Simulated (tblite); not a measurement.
**Geometry relaxation, with input and output: C3H7B2F3 (part 1 of 2)**

The run: geometry relaxation of C3H7B2F3. Method and program: GFN2-xTB geometry optimisation, gas phase (tblite 0.8.0).

It belongs to a series of runs on one base structure; here: H on C replaced by CH2CF3.

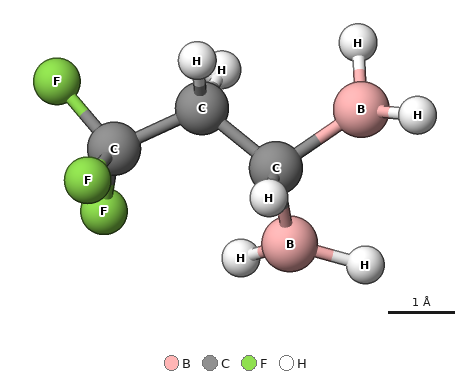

*The starting structure (ball-and-stick view, seen at a tilt).*

Bond lengths as drawn: B–C 1.58 to 1.59 Å, B–H 1.16 to 1.22 Å, C–C 1.49 to 1.50 Å, C–F 1.36 to 1.41 Å and C–H 1.10 to 1.14 Å.

**The input**
```
{"job": {"kind": "relax", "xc": "GFN2-xTB", "basis": "xTB"}, "charge": 0, "multiplicity": 1}
B     -0.720100     1.576300     0.346800
C     -0.529300     0.022100     0.534600
B     -1.916600    -0.652600     0.147300
C      0.485600    -0.587000    -0.379600
C      1.872800    -0.064100    -0.267900
F      2.034800     1.260100    -0.535500
F      2.618100    -0.730800    -1.256500
F      2.420100    -0.362300     0.957100
H     -0.029500     2.218800    -0.330900
H     -1.856000     1.960800     0.542300
H     -0.296500    -0.187900     1.628300
H     -2.696100    -1.014100     0.969200
H     -2.009400    -1.171900    -0.911600
H      0.562700    -1.683200    -0.079100
H      0.055000    -0.576200    -1.386600
```

The first line tells a small driver script what to run in tblite; the rest is the geometry in Å.

Run as:
```bash
OMP_NUM_THREADS=1 python <driver script> task.json out
```

**The program's output**
```
step      E/eV     max force
  0    -724.39248    1.999
  1    -724.64022    0.990
  2    -724.75075    0.696
  3    -724.81031    0.670
  4    -724.87126    0.506
  5    -724.90198    0.605
  6    -724.94159    0.469
  7    -724.96013    0.323
  8    -724.97405    0.296
  9    -724.98588    0.298
 10    -725.00174    0.360
 11    -725.01453    0.233
 12    -725.02240    0.215
 13    -725.02871    0.193
 14    -725.03789    0.301
 15    -725.04933    0.321
 16    -725.06036    0.278
 17    -725.06959    0.251
 18    -725.07795    0.238
 19    -725.08747    0.290
 20    -725.09794    0.278
 21    -725.10627    0.227
 22    -725.11342    0.198
 23    -725.12217    0.309
 24    -725.13260    0.322
 25    -725.14217    0.267
 26    -725.14920    0.177
 27    -725.15470    0.203
 28    -725.16029    0.295
 29    -725.16458    0.266
 30    -725.16958    0.159
 31    -725.17354    0.152
 32    -725.17797    0.191
 33    -725.18321    0.260
 34    -725.18892    0.201
 35    -725.19295    0.157
 36    -725.19528    0.141
 37    -725.19689    0.120
 38    -725.19877    0.102
 39    -725.20078    0.110
 40    -725.20260    0.098
 41    -725.20406    0.103
 42    -725.20531    0.098
 43    -725.20633    0.101
 44    -725.20720    0.071
 45    -725.20774    0.057
 46    -725.20823    0.047
 47    -725.20862    0.045
 48    -725.20897    0.042
 49    -725.20922    0.039
 50    -725.20941    0.028
 51    -725.20957    0.032
 52    -725.20970    0.026
 53    -725.20981    0.023
 54    -725.20991    0.028
 55    -725.21004    0.033
 56    -725.21020    0.034
 57    -725.21039    0.039
 58    -725.21056    0.036
 59    -725.21070    0.031
 60    -725.21084    0.033
 61    -725.21100    0.029
 62    -725.21114    0.028
 63    -725.21124    0.026
 64    -725.21132    0.023
 65    -725.21139    0.020
 66    -725.21147    0.022
 67    -725.21154    0.021
 68    -725.21163    0.025
 69    -725.21177    0.037
 70    -725.21199    0.051
 71    -725.21228    0.056
 72    -725.21256    0.050
 73    -725.21281    0.043
 74    -725.21304    0.049
 75    -725.21325    0.041
 76    -725.21342    0.027
 77    -725.21354    0.025
 78    -725.21363    0.022
 79    -725.21371    0.020
 80    -725.21377    0.014
 81    -725.21381    0.018
 82    -725.21385    0.015
 83    -725.21388    0.011
 84    -725.21390    0.011
 85    -725.21393    0.013
 86    -725.21395    0.013
 87    -725.21400    0.011
 88    -725.21406    0.016
 89    -725.21412    0.021
 90    -725.21417    0.021
 91    -725.21421    0.019
 92    -725.21425    0.015
 93    -725.21432    0.016
 94    -725.21440    0.016
 95    -725.21445    0.016
 96    -725.21448    0.015
 97    -725.21450    0.012
 98    -725.21452    0.007
```

**Trajectory as extended XYZ (Å, eV, eV/Å), 32 of the 99 frames kept, from step=0 to step=98**
```
15
Properties=species:S:1:pos:R:3:forces:R:3 step=0 energy=-724.39248
B    -0.7201    1.5763    0.3468   -1.7090   0.0630  -0.3920
C    -0.5293    0.0221    0.5346   -0.9780   0.2960   1.2000
B    -1.9166   -0.6526    0.1473   -0.0930  -1.0160   0.6600
C     0.4856   -0.5870   -0.3796   -0.0620  -1.9670   0.3480
C     1.8728   -0.0641   -0.2679    1.0960  -0.2550  -0.9510
F     2.0348    1.2601   -0.5355    0.3360  -1.2370   0.4920
F     2.6181   -0.7308   -1.2565   -0.1700   0.8160   1.2960
F     2.4201   -0.3623    0.9571   -0.2390   0.5960  -1.3670
H    -0.0295    2.2188   -0.3309    0.0450   0.1190   0.1960
H    -1.8560    1.9608    0.5423    0.9770   0.0940   0.2870
H    -0.2965   -0.1879    1.6283   -0.2080   0.2800  -1.1110
H    -2.6961   -1.0141    0.9692    0.1870   0.5510  -0.2780
H    -2.0094   -1.1719   -0.9116   -0.1520   0.4710   0.1470
H     0.5627   -1.6832   -0.0791    0.1870   0.9470  -0.5330
H     0.0550   -0.5762   -1.3866    0.7820   0.2440   0.0060
15
Properties=species:S:1:pos:R:3:forces:R:3 step=3 energy=-724.81031
B    -0.7837    1.5708    0.3117    0.0200  -0.2750  -0.3670
C    -0.5696    0.0232    0.5519    0.0080  -0.1710  -0.5060
B    -1.9128   -0.7064    0.1777    0.0540  -0.2970   0.0650
C     0.4774   -0.6259   -0.3639   -0.0020   0.2970  -0.0870
C     1.8842   -0.0891   -0.3018   -0.2680   0.0470   0.2380
F     2.0542    1.2159   -0.5157    0.0240   0.1850  -0.0860
F     2.6365   -0.7045   -1.2123    0.5230  -0.2880  -0.2810
F     2.4223   -0.3349    0.9023    0.2760  -0.0450   0.2060
H    -0.0355    2.2193   -0.3128   -0.1270  -0.0570   0.1610
H    -1.8277    1.9797    0.5671   -0.3240   0.4340   0.3950
H    -0.3059   -0.1727    1.5918   -0.0550   0.1970   0.1060
H    -2.7008   -0.9871    0.9676   -0.3710   0.1170   0.3200
H    -2.0200   -1.1439   -0.9032   -0.1570   0.1670  -0.0070
H     0.5748   -1.6714   -0.0983    0.0720  -0.3670  -0.0310
H     0.1019   -0.5651   -1.3842    0.3260   0.0550  -0.1270
15
Properties=species:S:1:pos:R:3:forces:R:3 step=6 energy=-724.94159
B    -0.8427    1.5414    0.2549   -0.1640   0.1060   0.2840
C    -0.5900   -0.0013    0.5126    0.0360  -0.0710   0.0660
B    -1.9187   -0.7750    0.2087   -0.2590   0.2200  -0.0470
C     0.4875   -0.6342   -0.3720    0.3280  -0.2190  -0.1500
C     1.8952   -0.0979   -0.2977    0.4640   0.0330   0.0570
F     2.0637    1.2103   -0.5193   -0.0890  -0.0030  -0.1170
F     2.6953   -0.7168   -1.2051   -0.2070   0.0520   0.1690
F     2.4573   -0.3275    0.8992    0.0510  -0.0790   0.1900
H    -0.0553    2.2123   -0.2855   -0.1230  -0.0800  -0.0880
H    -1.8365    2.0411    0.6332    0.1400  -0.1080   0.0650
H    -0.3216   -0.1294    1.5719   -0.0150   0.2140  -0.1460
H    -2.7483   -0.9533    1.0061    0.0060   0.0150   0.0350
H    -2.0528   -1.1104   -0.9013   -0.2270  -0.1730   0.0120
H     0.5899   -1.6996   -0.1193   -0.0010   0.1350  -0.1320
H     0.1727   -0.5518   -1.4082    0.0600  -0.0420  -0.1950
15
Properties=species:S:1:pos:R:3:forces:R:3 step=9 energy=-724.98588
B    -0.8662    1.5359    0.2640    0.1660  -0.0730   0.0720
C    -0.5906   -0.0164    0.4930   -0.0630   0.0780  -0.1250
B    -1.9437   -0.7703    0.2104    0.0250   0.1680  -0.0810
C     0.5154   -0.6426   -0.3888   -0.1910   0.1600   0.0660
C     1.9289   -0.0984   -0.2852   -0.2880  -0.0720   0.0210
F     2.0601    1.2114   -0.5320    0.1080  -0.1070   0.0930
F     2.7051   -0.7213   -1.1925    0.1900  -0.0110   0.0590
F     2.4777   -0.3322    0.9212    0.0060   0.1210  -0.0950
H    -0.0783    2.2001   -0.2863   -0.1350  -0.0500  -0.0800
H    -1.8334    2.0516    0.6664   -0.0120  -0.1310   0.1280
H    -0.3263   -0.0933    1.5548    0.0610   0.0230  -0.0710
H    -2.7652   -0.9405    1.0246    0.0920   0.0720  -0.0560
H    -2.0912   -1.1197   -0.8979   -0.2070  -0.1290   0.1040
H     0.5971   -1.7035   -0.1396    0.0800  -0.0260  -0.0920
H     0.2062   -0.5527   -1.4341    0.1690  -0.0240   0.0560
15
Properties=species:S:1:pos:R:3:forces:R:3 step=13 energy=-725.02871
B    -0.8750    1.5245    0.2828   -0.0420   0.0770  -0.1100
C    -0.6006   -0.0205    0.4558    0.0720  -0.0100   0.0180
B    -1.9694   -0.7430    0.1997    0.0430  -0.1040   0.0270
C     0.5208   -0.6409   -0.4004    0.1180  -0.0940  -0.0780
C     1.9336   -0.1071   -0.2723    0.1380   0.0640  -0.0280
F     2.0750    1.1977   -0.5276   -0.0070   0.0950   0.0180
F     2.7441   -0.7299   -1.1592   -0.0730  -0.0380   0.0610
F     2.4934   -0.3150    0.9311   -0.1560  -0.0030   0.0900
H    -0.1258    2.1832   -0.3093    0.0330   0.1210  -0.1380
H    -1.8257    2.0320    0.7361    0.0420  -0.1360   0.1310
H    -0.3222   -0.0525    1.5173   -0.0120  -0.1620  -0.0060
H    -2.7659   -0.9035    1.0364    0.0210   0.1510   0.0410
H    -2.1774   -1.1543   -0.8745   -0.0380  -0.0220  -0.0120
H     0.6167   -1.7088   -0.1795   -0.0600  -0.0010   0.0460
H     0.2740   -0.5538   -1.4585   -0.0780   0.0630  -0.0610
15
Properties=species:S:1:pos:R:3:forces:R:3 step=16 energy=-725.06036
B    -0.8726    1.5296    0.2678   -0.0860  -0.0540   0.0310
C    -0.5902   -0.0190    0.4260    0.0140  -0.0640   0.0370
B    -1.9687   -0.7420    0.1916   -0.0550  -0.0070   0.0670
C     0.5305   -0.6446   -0.4212    0.1700  -0.0300  -0.0890
C     1.9391   -0.1007   -0.2674    0.1680  -0.0480   0.0450
F     2.0914    1.2082   -0.5124   -0.0530  -0.1290  -0.1220
F     2.7693   -0.7485   -1.1246   -0.1300   0.1980   0.1370
F     2.4615   -0.2960    0.9536   -0.0910  -0.0660   0.1390
H    -0.1565    2.2014   -0.3648   -0.1760   0.0230  -0.0030
H    -1.8124    1.9754    0.8200    0.2660  -0.0150  -0.0810
H    -0.3172   -0.0731    1.4910   -0.0390  -0.1050  -0.0900
H    -2.7528   -0.8363    1.0497    0.0100   0.1080   0.0740
H    -2.2501   -1.1888   -0.8536    0.1550   0.0280   0.0020
H     0.6192   -1.7172   -0.1964   -0.0270   0.1760  -0.0430
H     0.3050   -0.5402   -1.4811   -0.1260  -0.0150  -0.1040
15
Properties=species:S:1:pos:R:3:forces:R:3 step=19 energy=-725.08747
B    -0.8750    1.5204    0.2563    0.1250  -0.1540   0.0020
C    -0.5797   -0.0279    0.3999   -0.0440  -0.0280  -0.0880
B    -1.9733   -0.7414    0.1937    0.0160   0.0870   0.0100
C     0.5495   -0.6433   -0.4495   -0.2600   0.1290   0.0070
C     1.9522   -0.0999   -0.2532   -0.2840   0.0030   0.0490
F     2.0981    1.2042   -0.5162    0.0080   0.0170   0.0150
F     2.7859   -0.7436   -1.0857    0.2840  -0.0460  -0.0220
F     2.4253   -0.2900    0.9914   -0.0490   0.0100  -0.0250
H    -0.2079    2.2169   -0.4079   -0.1890  -0.0810   0.0190
H    -1.7710    1.9348    0.8788    0.0520   0.1470  -0.0070
H    -0.3171   -0.1043    1.4616    0.0420  -0.0630   0.0180
H    -2.7428   -0.7678    1.0717    0.0170   0.0480   0.0050
H    -2.2841   -1.2112   -0.8355    0.1790   0.0280   0.0700
H     0.6197   -1.7073   -0.2163    0.0610  -0.0780  -0.0890
H     0.3156   -0.5317   -1.5110    0.0410  -0.0190   0.0370
15
Properties=species:S:1:pos:R:3:forces:R:3 step=22 energy=-725.11342
B    -0.8721    1.4945    0.2489   -0.0380   0.1180   0.1030
C    -0.5770   -0.0423    0.3655    0.0510  -0.0020   0.1110
B    -1.9812   -0.7277    0.2001   -0.0070   0.0600   0.0020
C     0.5471   -0.6386   -0.4831    0.0850  -0.1640  -0.0430
C     1.9436   -0.1009   -0.2377    0.0820   0.0480  -0.1200
F     2.1059    1.1968   -0.5162   -0.0800   0.1280   0.0910
F     2.8361   -0.7382   -1.0283   -0.0380  -0.0770   0.1100
F     2.3718   -0.2790    1.0264   -0.1380   0.0260  -0.0880
H    -0.2981    2.2210   -0.4587   -0.0100  -0.1050  -0.1040
H    -1.7066    1.9074    0.9492   -0.0300   0.1570   0.0490
H    -0.3112   -0.1464    1.4232    0.0630  -0.0180   0.0750
H    -2.7278   -0.6775    1.0964   -0.0390  -0.0150  -0.0500
H    -2.3019   -1.2353   -0.8029    0.0880  -0.0280   0.0180
H     0.6293   -1.7029   -0.2589   -0.0020  -0.1680  -0.1040
H     0.3378   -0.5229   -1.5459    0.0160   0.0410  -0.0470
15
Properties=species:S:1:pos:R:3:forces:R:3 step=25 energy=-725.14217
B    -0.8635    1.4837    0.2630   -0.0710   0.0830   0.0120
C    -0.5614   -0.0563    0.3521    0.1340   0.0580   0.1230
B    -1.9848   -0.6959    0.2073    0.1030  -0.0750   0.0360
C     0.5474   -0.6531   -0.5245    0.1820  -0.0480  -0.0250
C     1.9324   -0.0951   -0.2396    0.1240  -0.0820   0.0490
F     2.0958    1.2100   -0.5009   -0.1000  -0.1460  -0.0390
F     2.8851   -0.7427   -0.9533   -0.2280   0.1370   0.0270
F     2.2834   -0.2638    1.0477   -0.0410   0.0430   0.0920
H    -0.4000    2.2005   -0.5303    0.0600  -0.1160  -0.0980
H    -1.6401    1.9153    1.0198    0.0470   0.0790   0.0740
H    -0.2892   -0.2045    1.4035    0.0680   0.0180   0.0300
H    -2.7171   -0.5898    1.1082   -0.1140  -0.0290  -0.0800
H    -2.2835   -1.2636   -0.7648   -0.0510  -0.0410  -0.0490
H     0.6387   -1.7284   -0.3245   -0.0490   0.0870  -0.1130
H     0.3524   -0.5083   -1.5857   -0.0630   0.0320  -0.0400
15
Properties=species:S:1:pos:R:3:forces:R:3 step=28 energy=-725.16029
B    -0.8617    1.4871    0.2735    0.0890  -0.1240  -0.0780
C    -0.5389   -0.0562    0.3673   -0.0700  -0.0070  -0.0530
B    -1.9691   -0.6902    0.2165    0.0670  -0.0860  -0.0210
C     0.5551   -0.6598   -0.5411   -0.2390   0.1560   0.0750
C     1.9274   -0.0992   -0.2352   -0.1930   0.0170   0.0980
F     2.0720    1.2056   -0.4991   -0.0150   0.0100  -0.0360
F     2.8843   -0.7324   -0.9278    0.1670  -0.0600  -0.1050
F     2.2383   -0.2556    1.0637    0.0890   0.0180   0.1010
H    -0.4327    2.1686   -0.5682    0.0400  -0.0610  -0.0950
H    -1.6068    1.9485    1.0424    0.0550   0.0180   0.1060
H    -0.2660   -0.2315    1.4126    0.0960   0.0470   0.0280
H    -2.7288   -0.5695    1.0955   -0.0280  -0.0270  -0.0920
H    -2.2534   -1.2725   -0.7557   -0.0350  -0.0020   0.0190
H     0.6353   -1.7370   -0.3667   -0.0370   0.0270  -0.0340
H     0.3406   -0.4978   -1.5996    0.0130   0.0750   0.0880
15
Properties=species:S:1:pos:R:3:forces:R:3 step=32 energy=-725.17797
B    -0.8558    1.4814    0.2729    0.0050  -0.0190   0.0130
C    -0.5393   -0.0592    0.3795    0.0140  -0.0500   0.0550
B    -1.9567   -0.7032    0.2211   -0.0830  -0.0050   0.0000
C     0.5384   -0.6516   -0.5400    0.1690  -0.0860  -0.0230
C     1.9126   -0.1020   -0.2221    0.1110   0.0440  -0.0510
F     2.0520    1.2005   -0.5017    0.0090   0.0400   0.0240
F     2.8910   -0.7280   -0.9131   -0.1510   0.0090   0.0930
F     2.2249   -0.2450    1.0797    0.0290  -0.0030  -0.0520
H    -0.4496    2.1278   -0.6068    0.0040  -0.0130  -0.0760
H    -1.5612    1.9705    1.0691    0.1290  -0.0330  -0.0040
H    -0.2343   -0.2323    1.4187   -0.0420   0.0540  -0.0120
H    -2.7425   -0.5640    1.0668   -0.0750  -0.0170   0.0780
H    -2.2436   -1.2815   -0.7472    0.0100  -0.0810  -0.0960
H     0.6225   -1.7346   -0.4036   -0.0840   0.0180   0.0470
H     0.3374   -0.4708   -1.5954   -0.0440   0.1410   0.0050
15
Properties=species:S:1:pos:R:3:forces:R:3 step=35 energy=-725.19295
B    -0.8389    1.4676    0.2686   -0.0160   0.0180  -0.0640
C    -0.5407   -0.0767    0.3906    0.0910   0.0660  -0.0310
B    -1.9610   -0.7159    0.2250    0.0080   0.0330  -0.0010
C     0.5339   -0.6475   -0.5471    0.0570   0.0000  -0.0140
C     1.9046   -0.0947   -0.2101   -0.0100  -0.0470   0.0070
F     2.0328    1.2097   -0.4993    0.0670  -0.0840   0.0600
F     2.8915   -0.7277   -0.8731   -0.0540   0.0390  -0.0500
F     2.2042   -0.2320    1.0954   -0.0090   0.0680  -0.0260
H    -0.4914    2.0742   -0.6700   -0.0520  -0.0460   0.0620
H    -1.4679    1.9837    1.1081    0.0990   0.0180  -0.0270
H    -0.2026   -0.2346    1.4206   -0.1530  -0.0160   0.0330
H    -2.7648   -0.5453    1.0480   -0.0620  -0.0370   0.0760
H    -2.2282   -1.3091   -0.7426    0.0050  -0.0570  -0.0340
H     0.5944   -1.7339   -0.4446    0.0440   0.0120  -0.0050
H     0.3297   -0.4098   -1.5914   -0.0130   0.0320   0.0120
15
Properties=species:S:1:pos:R:3:forces:R:3 step=38 energy=-725.19877
B    -0.8357    1.4605    0.2627    0.0210   0.0280  -0.0190
C    -0.5359   -0.0782    0.3892   -0.0870  -0.0030   0.0100
B    -1.9644   -0.7138    0.2274    0.0130  -0.0140  -0.0370
C     0.5360   -0.6463   -0.5527   -0.0660   0.0250   0.0370
C     1.9018   -0.0961   -0.2063    0.0170   0.0160   0.0090
F     2.0352    1.2063   -0.4932    0.0280   0.0510   0.0000
F     2.8914   -0.7242   -0.8641    0.0280  -0.0510  -0.0690
F     2.1933   -0.2229    1.1004    0.0070  -0.0170   0.0390
H    -0.5169    2.0568   -0.6867   -0.0170   0.0090  -0.0490
H    -1.4231    1.9907    1.1178    0.0190   0.0490   0.0440
H    -0.2127   -0.2418    1.4224   -0.0860  -0.0300   0.0200
H    -2.7743   -0.5394    1.0530    0.0610  -0.0540  -0.0610
H    -2.2176   -1.3225   -0.7415   -0.0110   0.0200   0.0980
H     0.5925   -1.7326   -0.4591    0.0500  -0.0130  -0.0320
H     0.3259   -0.3885   -1.5913    0.0230  -0.0160   0.0100
15
Properties=species:S:1:pos:R:3:forces:R:3 step=41 energy=-725.20406
B    -0.8278    1.4589    0.2567   -0.0140   0.0530   0.0520
C    -0.5419   -0.0794    0.3913   -0.0100  -0.0170   0.0230
B    -1.9670   -0.7133    0.2242   -0.0030  -0.0530   0.0200
C     0.5307   -0.6408   -0.5522    0.0720  -0.0040   0.0070
C     1.9002   -0.0951   -0.1993    0.0300   0.0440  -0.0100
F     2.0413    1.2080   -0.4847   -0.0010   0.0210  -0.0340
F     2.8901   -0.7273   -0.8606   -0.0770   0.0060   0.0620
F     2.1846   -0.2128    1.1101    0.0320  -0.0930  -0.0300
H    -0.5494    2.0299   -0.7197   -0.0160   0.0390  -0.0440
H    -1.3602    2.0066    1.1381    0.0150   0.0580  -0.0100
H    -0.2346   -0.2495    1.4285   -0.0250  -0.0400  -0.0120
H    -2.7795   -0.5442    1.0448    0.0170  -0.0050  -0.0110
H    -2.2127   -1.3418   -0.7276   -0.0280  -0.0260  -0.0260
H     0.5951   -1.7308   -0.4852    0.0000   0.0570   0.0050
H     0.3266   -0.3604   -1.5864    0.0090  -0.0390   0.0080
15
Properties=species:S:1:pos:R:3:forces:R:3 step=44 energy=-725.20720
B    -0.8274    1.4648    0.2565    0.0100   0.0030   0.0010
C    -0.5476   -0.0783    0.3935    0.0200   0.0420  -0.0150
B    -1.9674   -0.7226    0.2232   -0.0020  -0.0110  -0.0150
C     0.5337   -0.6356   -0.5458   -0.0550   0.0360  -0.0030
C     1.9033   -0.0903   -0.1982   -0.0450  -0.0180   0.0050
F     2.0477    1.2121   -0.4858    0.0110  -0.0120   0.0280
F     2.8795   -0.7305   -0.8667    0.0400  -0.0020  -0.0090
F     2.1964   -0.2227    1.1077    0.0210  -0.0040  -0.0170
H    -0.5511    2.0315   -0.7265   -0.0270  -0.0030   0.0160
H    -1.3492    2.0226    1.1376    0.0060   0.0420  -0.0060
H    -0.2541   -0.2528    1.4332    0.0350  -0.0290  -0.0010
H    -2.7794   -0.5583    1.0425   -0.0170   0.0050   0.0320
H    -2.2162   -1.3474   -0.7289   -0.0100  -0.0490  -0.0500
H     0.5995   -1.7242   -0.4838    0.0080   0.0030   0.0450
H     0.3279   -0.3602   -1.5806    0.0050  -0.0050  -0.0100
15
Properties=species:S:1:pos:R:3:forces:R:3 step=47 energy=-725.20862
B    -0.8248    1.4677    0.2575   -0.0040   0.0270  -0.0030
C    -0.5494   -0.0751    0.3957   -0.0330  -0.0120   0.0010
B    -1.9685   -0.7277    0.2215   -0.0120   0.0040  -0.0240
C     0.5300   -0.6307   -0.5447    0.0140  -0.0150  -0.0090
C     1.9006   -0.0894   -0.1975    0.0370  -0.0110  -0.0030
F     2.0503    1.2127   -0.4821   -0.0030  -0.0020   0.0280
F     2.8780   -0.7307   -0.8661   -0.0010   0.0020  -0.0330
F     2.1989   -0.2277    1.1060   -0.0110   0.0070   0.0220
H    -0.5628    2.0274   -0.7337   -0.0160  -0.0100   0.0110
H    -1.3319    2.0399    1.1382    0.0060   0.0150   0.0060
H    -0.2588   -0.2622    1.4350    0.0320   0.0000  -0.0250
H    -2.7814   -0.5627    1.0434    0.0170  -0.0140  -0.0250
H    -2.2123   -1.3575   -0.7329    0.0040   0.0010   0.0330
H     0.6011   -1.7194   -0.4823   -0.0210   0.0040   0.0400
H     0.3265   -0.3566   -1.5799   -0.0080   0.0040  -0.0180
```

The GFN2-xTB geometry optimisation behind this (15 atoms in its input) took 2.4 s on one thread of Intel Xeon at 2.5 GHz, with a peak memory of 0.18 GiB. The host was shared with other jobs.
